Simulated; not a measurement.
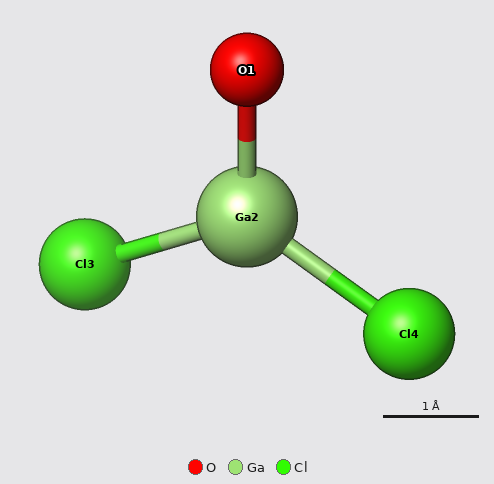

**Figure 1.** The structure as given in the input (ball-and-stick view, seen at a tilt; atoms are numbered from 1 in the order of the input). Sticks mark near contacts. Bond lengths as drawn: Cl–Ga 2.11 Å and Ga–O 1.79 Å.

# Run report: GaCl2O, geometry relaxation

GaCl2O, multiplicity 2, SMILES [O][Ga]([Cl])[Cl], computed with HF/STO-3G, UHF.

The geometry comes from this level: PBE0-D4/def2-TZVP. Figures and captions count atoms from 1; the log counts them from 0 in places.

## Log
```
The last accepted step is kept in runs//last_step.txt (removed where the run ends without a failure and the disk answers)
Functional definition: HF
  name "HF"
  exchange = exact_x
  correlation = 0
479 factors; integrals over basis functions are off by at most 1.2e-5 eV
mean field evaluation 1: about -78460.7006 eV, gradient 4.5e1 eV
mean field evaluation 2: about -78460.7356 eV, gradient 4.5e1 eV
mean field evaluation 4: about -78475.2842 eV, gradient 1.4e1 eV
mean field evaluation 8: about -78477.1940 eV, gradient 8.3e-1 eV
mean field evaluation 16: about -78478.6165 eV, gradient 3.4e-2 eV
mean field evaluation 32: about -78478.6217 eV, gradient 9.8e-6 eV
mean field evaluation 64: about -78478.6049 eV, gradient 5.4e-2 eV
mean field evaluation 96: about -78478.5841 eV, gradient 9.3e-1 eV
mean field evaluation 128: about -78478.5760 eV, gradient 9.2e-2 eV
mean field evaluation 160: about -78478.7060 eV, gradient 1.6e-2 eV
mean field evaluation 192: about -78477.0501 eV, gradient 4.5e0 eV
mean field evaluation 224: about -78472.2708 eV, gradient 7.4e0 eV
mean field evaluation 256: about -78476.9250 eV, gradient 6.0e0 eV
mean field evaluation 288: about -78477.6389 eV, gradient 5.9e-1 eV
mean field evaluation 320: about -78478.6167 eV, gradient 7.3e-2 eV
mean field evaluation 352: about -78478.6967 eV, gradient 1.8e-2 eV
mean field evaluation 384: about -78478.6753 eV, gradient 1.6e-1 eV
mean field evaluation 416: about -78476.1890 eV, gradient 2.5e0 eV
mean field evaluation 448: about -78475.2080 eV, gradient 1.4e1 eV
mean field evaluation 480: about -78477.4396 eV, gradient 1.0e-2 eV
mean field evaluation 512: about -78474.1756 eV, gradient 1.8e1 eV
mean field -78478.70600503 eV, -2884.0392509075 hartree, gradient 2.5e-6 eV, S^2 1.635062; 9 other end points of the search recorded, 0 dependent functions left out
the calculation of the forces begins
reference -78478.70600503 eV, -2884.0392509075 hartree; 37, 36 occupied and 4, 5 virtual orbitals, 479 factors
relax step   1: F+E_penalty+E_count = -78478.70600503 eV  Δ(F+E_penalty+E_count) = +0.000e0 eV  max|allowed force component| = 1.493e0 eV/Å  Δτ_max = 0.0000 Å  (1354 SCF iters, accepted)
these checks for a lower state are left out or cut short: starts, cluster_reference, orbital_swaps, neighbouring_geometries, increment
479 factors; integrals over basis functions are off by at most 1.2e-5 eV
mean field evaluation 544: about -78478.6380 eV, gradient 3.2e0 eV
mean field -78478.84786962 eV, -2884.0444643349 hartree, gradient 9.9e-10 eV, S^2 1.645742; 1 other end points of the search recorded, 0 dependent functions left out
[... from here on the field's lines of each further geometry are left out, up to the last ...]
relax step   2: F+E_penalty+E_count = -78478.84786962 eV  Δ(F+E_penalty+E_count) = -1.419e-1 eV  max|allowed force component| = 7.073e-2 eV/Å  Δτ_max = 0.0709 Å  (317 SCF iters, accepted)
relax step   3: F+E_penalty+E_count = -78478.85072812 eV  Δ(F+E_penalty+E_count) = -2.858e-3 eV  max|allowed force component| = 1.819e-2 eV/Å  Δτ_max = 0.0293 Å  (320 SCF iters, accepted)
relax step   4: F+E_penalty+E_count = -78478.85233010 eV  Δ(F+E_penalty+E_count) = -1.602e-3 eV  max|allowed force component| = 1.173e-1 eV/Å  Δτ_max = 0.0126 Å  (290 SCF iters, accepted)
relax step   5: F+E_penalty+E_count = -78479.07506042 eV  Δ(F+E_penalty+E_count) = -2.227e-1 eV  max|allowed force component| = 7.752e-1 eV/Å  Δτ_max = 0.1999 Å  (181 SCF iters, accepted)
relax step   6: F+E_penalty+E_count = -78479.35159516 eV  Δ(F+E_penalty+E_count) = -2.765e-1 eV  max|allowed force component| = 4.546e-1 eV/Å  Δτ_max = 0.1999 Å  (264 SCF iters, accepted)
relax step   7: F+E_penalty+E_count = -78479.38544673 eV  Δ(F+E_penalty+E_count) = -3.385e-2 eV  max|allowed force component| = 7.805e-1 eV/Å  Δτ_max = 0.1950 Å  (190 SCF iters, accepted)
relax step   8: F+E_penalty+E_count = -78479.43247672 eV  Δ(F+E_penalty+E_count) = -4.703e-2 eV  max|allowed force component| = 3.209e-1 eV/Å  Δτ_max = 0.0797 Å  (222 SCF iters, accepted)
relax step   9: F+E_penalty+E_count = -78479.43643175 eV  Δ(F+E_penalty+E_count) = -3.955e-3 eV  max|allowed force component| = 9.432e-2 eV/Å  Δτ_max = 0.0197 Å  (142 SCF iters, accepted)
relax step  10: F+E_penalty+E_count = -78479.43712398 eV  Δ(F+E_penalty+E_count) = -6.922e-4 eV  max|allowed force component| = 3.768e-2 eV/Å  Δτ_max = 0.0127 Å  (216 SCF iters, accepted)
relax step  11: F+E_penalty+E_count = -78479.43728731 eV  Δ(F+E_penalty+E_count) = -1.633e-4 eV  max|allowed force component| = 1.299e-2 eV/Å  Δτ_max = 0.0051 Å  (216 SCF iters, accepted)
the calculation of the forces begins
reference -78479.43729757 eV, -2884.0661254126 hartree; 37, 36 occupied and 4, 5 virtual orbitals, 480 factors
relax step  12: F+E_penalty+E_count = -78479.43729757 eV  Δ(F+E_penalty+E_count) = -1.026e-5 eV  max|allowed force component| = 1.986e-3 eV/Å  Δτ_max = 0.0005 Å  (270 SCF iters, accepted)
480 factors; integrals over basis functions are off by at most 1.6e-5 eV
mean field evaluation 800: about -78479.3640 eV, gradient 1.1e-6 eV
mean field evaluation 832: about -78477.5352 eV, gradient 3.2e0 eV
mean field evaluation 864: about -78479.3989 eV, gradient 8.4e-2 eV
mean field evaluation 896: about -78479.3609 eV, gradient 2.9e-1 eV
mean field evaluation 928: about -78479.3581 eV, gradient 1.7e-1 eV
mean field evaluation 960: about -78478.8743 eV, gradient 1.8e0 eV
mean field evaluation 992: about -78478.8254 eV, gradient 2.3e0 eV
mean field evaluation 1024: about -78478.9114 eV, gradient 6.5e-1 eV
mean field evaluation 1056: about -78477.9791 eV, gradient 2.4e0 eV
mean field evaluation 1088: about -78477.1684 eV, gradient 2.5e0 eV
mean field evaluation 1120: about -78479.3696 eV, gradient 2.6e-1 eV
```

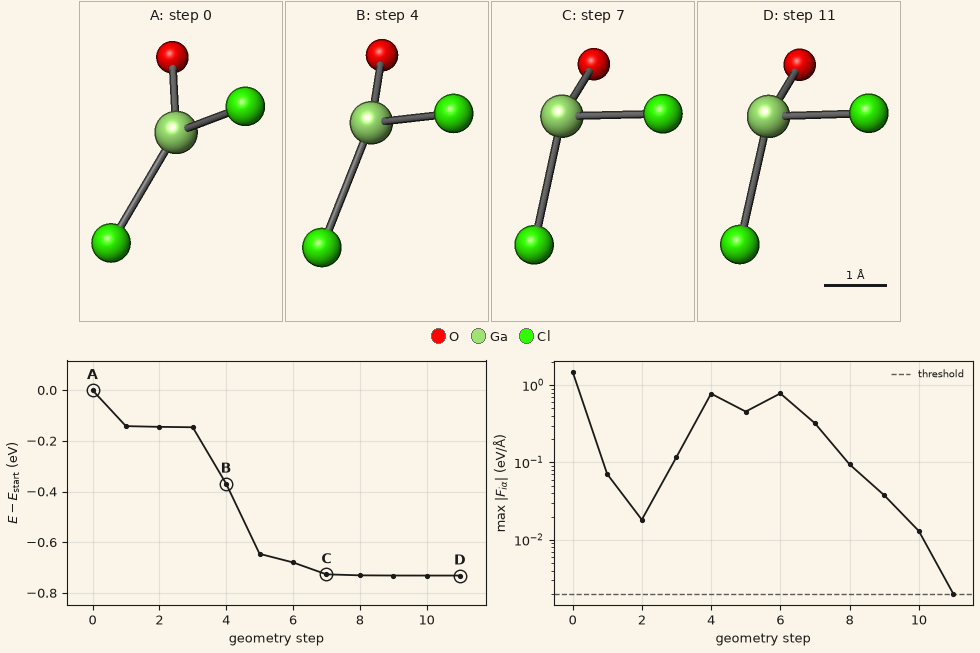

**Figure 2.** Frames of the relaxation (ball-and-stick view, seen at a tilt) above the curves, on which the letters mark them (the first geometry is step 0 here and step 1 in the log).

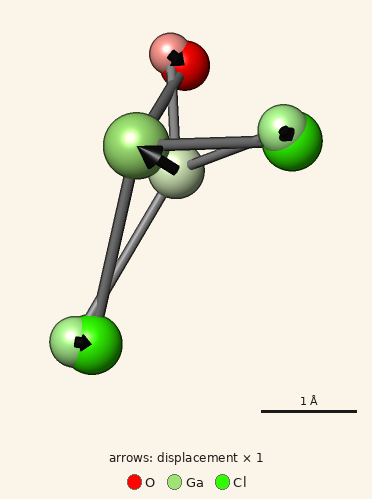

**Figure 3.** Start (faint) and end (solid) with the displacements as black arrows, at true length (ball-and-stick view, seen at a tilt). The two geometries are laid on each other by the best rigid fit. The atom that moves furthest after the best rigid fit is Ga2 (0.52 Å). By element the largest moves are Ga 0.52 Å, O 0.20 Å, Cl 0.18 Å. Among the contacts that change: Ga2–Cl3 2.110 → 2.190 Å. Among the angles that change: Cl3–Ga2–Cl4 123.0° → 108.8°, O1–Ga2–Cl3 118.5° → 109.4°. After 11 geometry steps the energy has fallen by 0.731 eV. Largest force component: 1.5 eV/Å at the start, 0.002 eV/Å at the end. (Atoms are counted from 1 in the order of the input.)

```
mean field -78479.43729757 eV, -2884.0661254126 hartree, gradient 9.6e-6 eV, S^2 1.663730; 7 other end points of the search recorded, 0 dependent functions left out
the calculation of the forces begins
reference -78479.43729757 eV, -2884.0661254126 hartree; 37, 36 occupied and 4, 5 virtual orbitals, 480 factors
Total energy: -78479.43729757 eV, -2884.0661254126 hartree
Atom 0 at     0.578758     0.949365     1.393221 Å, force     0.000170     0.000856     0.001986 eV/Å
Atom 1 at     0.419895     0.227005    -0.244867 Å, force     0.000722    -0.000036    -0.001712 eV/Å
Atom 2 at     0.608153    -1.950545    -0.101600 Å, force    -0.000299    -0.000590    -0.000070 eV/Å
Atom 3 at    -1.551107     0.713675    -1.067054 Å, force    -0.000593    -0.000230    -0.000203 eV/Å
Dipole moment:     0.363946     0.283748    -0.030955 e Å
```

## Trajectory as extended XYZ (Å, eV, eV/Å), 12 frames, from step=1 to step=12
```
4
Properties=species:S:1:pos:R:3:forces:R:3 step=1 energy=-78478.70601
O     0.7463    1.0557    1.3121   -0.0978  -0.1426  -0.1754
Ga    0.0358    0.0169    0.0342    0.8318   1.2130   1.4931
Cl    0.7604   -1.9529   -0.1809    0.3900  -1.4688  -0.3202
Cl   -1.4868    0.8198   -1.1857   -1.1239   0.3984  -0.9975
4
Properties=species:S:1:pos:R:3:forces:R:3 step=2 energy=-78478.84787
O     0.7720    1.0935    1.3586    0.0157   0.0238   0.0306
Ga    0.0640    0.0580    0.0846   -0.0120  -0.0195  -0.0274
Cl    0.7414   -2.0022   -0.2258   -0.0575   0.0664  -0.0265
Cl   -1.5218    0.7903   -1.2377    0.0537  -0.0707   0.0233
4
Properties=species:S:1:pos:R:3:forces:R:3 step=3 energy=-78478.85073
O     0.7784    1.1032    1.3710   -0.0037  -0.0004   0.0072
Ga    0.0713    0.0678    0.0953    0.0182   0.0139  -0.0025
Cl    0.7199   -1.9939   -0.2439   -0.0055  -0.0088  -0.0016
Cl   -1.5140    0.7625   -1.2428   -0.0089  -0.0046  -0.0031
4
Properties=species:S:1:pos:R:3:forces:R:3 step=4 energy=-78478.85233
O     0.7748    1.1014    1.3742   -0.0434  -0.0174   0.0489
Ga    0.0802    0.0721    0.0874    0.1173   0.0558  -0.1084
Cl    0.7170   -1.9948   -0.2417   -0.0343  -0.0225   0.0309
Cl   -1.5163    0.7609   -1.2403   -0.0397  -0.0158   0.0285
4
Properties=species:S:1:pos:R:3:forces:R:3 step=5 energy=-78479.07506
O     0.7243    1.0823    1.4346   -0.5172  -0.4589  -0.1098
Ga    0.2235    0.1453   -0.0311    0.7752   0.3825  -0.6779
Cl    0.6565   -2.0045   -0.2189   -0.2444   0.1806   0.3423
Cl   -1.5487    0.7164   -1.2049   -0.0136  -0.1042   0.4455
4
Properties=species:S:1:pos:R:3:forces:R:3 step=6 energy=-78479.35160
O     0.6485    1.0268    1.4510   -0.3560  -0.4532  -0.4546
Ga    0.3620    0.2110   -0.1596    0.2302   0.1329  -0.1478
Cl    0.6042   -1.9837   -0.1723   -0.0825   0.3396   0.2362
Cl   -1.5590    0.6854   -1.1395    0.2083  -0.0192   0.3662
4
Properties=species:S:1:pos:R:3:forces:R:3 step=7 energy=-78479.38545
O     0.5362    0.9109    1.3821    0.1867  -0.0166  -0.4634
Ga    0.4632    0.2332   -0.3247   -0.4477  -0.0799   0.7805
Cl    0.6209   -1.9507   -0.0502   -0.0020   0.2117  -0.2178
Cl   -1.5647    0.7461   -1.0275    0.2630  -0.1152  -0.0993
4
Properties=species:S:1:pos:R:3:forces:R:3 step=8 energy=-78479.43248
O     0.5806    0.9565    1.4087   -0.0271  -0.1382  -0.3209
Ga    0.4279    0.2304   -0.2533   -0.0741   0.0442   0.2879
Cl    0.6013   -1.9535   -0.1060    0.0174   0.0880   0.0017
Cl   -1.5542    0.7061   -1.0697    0.0838   0.0060   0.0314
4
Properties=species:S:1:pos:R:3:forces:R:3 step=9 energy=-78479.43643
O     0.5824    0.9533    1.3958   -0.0272  -0.0562  -0.0943
Ga    0.4129    0.2216   -0.2441    0.0536   0.0696   0.0721
Cl    0.6141   -1.9550   -0.1014   -0.0272   0.0105   0.0049
Cl   -1.5536    0.7196   -1.0706    0.0007  -0.0239   0.0173
4
Properties=species:S:1:pos:R:3:forces:R:3 step=10 energy=-78479.43712
O     0.5788    0.9496    1.3939    0.0026   0.0079   0.0161
Ga    0.4216    0.2288   -0.2438    0.0128   0.0073  -0.0084
Cl    0.6041   -1.9476   -0.1039    0.0167  -0.0377   0.0071
Cl   -1.5488    0.7087   -1.0665   -0.0321   0.0225  -0.0147
4
Properties=species:S:1:pos:R:3:forces:R:3 step=11 energy=-78479.43729
O     0.5788    0.9495    1.3935   -0.0008  -0.0032  -0.0071
Ga    0.4197    0.2268   -0.2451    0.0112   0.0130   0.0109
Cl    0.6079   -1.9501   -0.1017    0.0011  -0.0127   0.0009
Cl   -1.5507    0.7134   -1.0669   -0.0115   0.0029  -0.0047
4
Properties=species:S:1:pos:R:3:forces:R:3 step=12 energy=-78479.43730
O     0.5788    0.9494    1.3932    0.0002   0.0009   0.0020
Ga    0.4199    0.2270   -0.2449    0.0007   0.0000  -0.0017
Cl    0.6082   -1.9505   -0.1016   -0.0003  -0.0006  -0.0001
Cl   -1.5511    0.7137   -1.0671   -0.0006  -0.0002  -0.0002
```

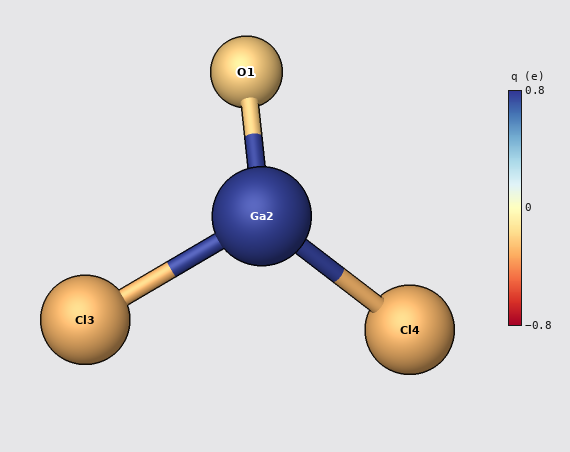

**Figure 4.** Mulliken charges, as the colour of each atom (ball-and-stick view, seen at a tilt; atoms are numbered from 1 in the order of the input; Mulliken charges depend strongly on the basis). By element: O −0.21, Ga +0.77 and Cl −0.28 e.

This output came from the following input.

## The input
```yaml
crystal:
  periodic: [false, false, false]
  atoms:
    - {symbol: O, position_ang: [0.746300, 1.055700, 1.312100]}
    - {symbol: Ga, position_ang: [0.035800, 0.016900, 0.034200]}
    - {symbol: Cl, position_ang: [0.760400, -1.952900, -0.180900]}
    - {symbol: Cl, position_ang: [-1.486800, 0.819800, -1.185700]}
basis:
  gaussian:
    orbitals: STO-3G
magnetization:
  spin_polarized: true
  initial_magnetization: 1
hamiltonian:
  xc: hf
relax:
  f_tol: 0.002
output: {orbitals: {seedname: orbitals}}
```

Command:
```bash
dft run molecule.yaml --threads 1 --pin off --max-ram 3480MiB --events-out events.jsonl --progress --plain --runs-dir runs
```

## Results in brief

| quantity | value |
| --- | --- |
| outcome | converged |
| total energy | −2884.066125 hartree |
| basis functions | 41 |
| largest force | 0.002 eV/Å |
| ⟨S²⟩ | 1.664 |
| SCF solution under orbital rotations | stable |
| HOMO (either spin) | −9.00 eV |
| LUMO (either spin) | 1.12 eV |
| dipole moment | 2.22 D |
| hardware | 1 thread of Arm Neoverse V2, 24 GiB of memory available, shared host |
| wall time | 46 s |
| peak memory | 0.16 GiB |

⟨S²⟩ is 1.66 against 0.75 for a pure state: the solution is spin-contaminated.
